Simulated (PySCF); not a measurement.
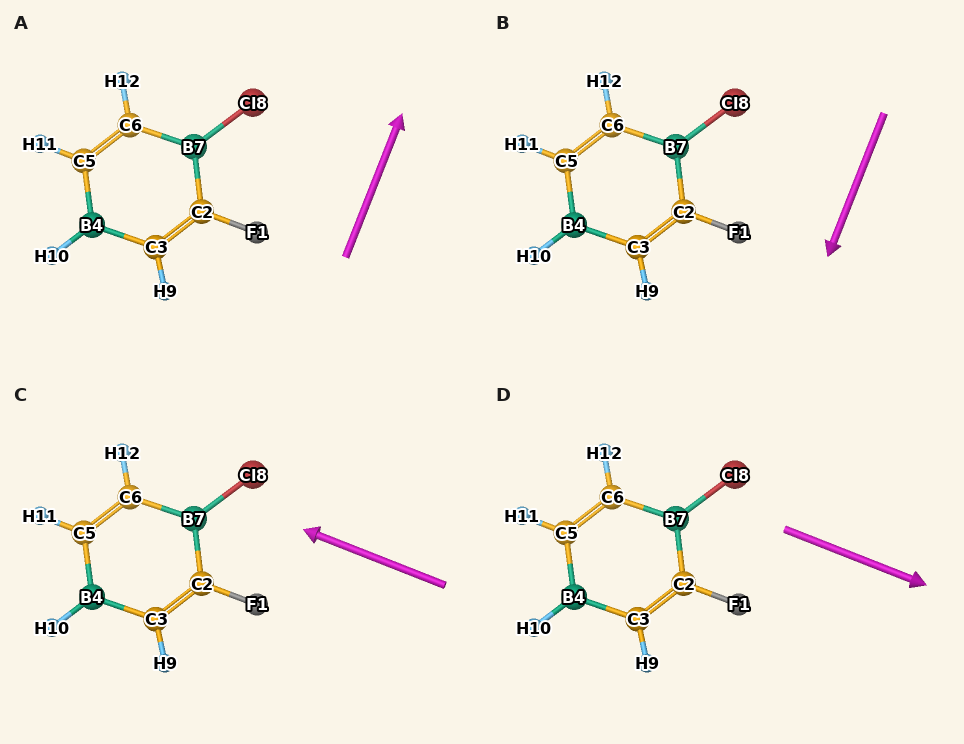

The same molecule four times, each with an arrow. Computed geometry: GFN2-xTB optimisation. No frequency run is at hand to confirm it as a minimum. Method: B3LYP/pcJ-1, gas phase (PySCF 2.14.0).

**Which arrow points along the dipole moment, from the negative to the positive end?**

C. The dipole moment is 1.64 D; it points from the side of F1 to the side of H11 (the outermost atoms at the two ends).

The geometry is semi-empirical. Around B such bond lengths and angles can be off by a tenth of an ångström or more and by several degrees, and values that hang on the shape move with them.

The B3LYP/pcJ-1 indirect spin-spin coupling run behind this (12 atoms in its input) took 2.5 min of wall time on one thread of Intel Xeon at 2.5 GHz, with a peak memory of 0.98 GiB. The host was shared with other jobs, which can slow a run.
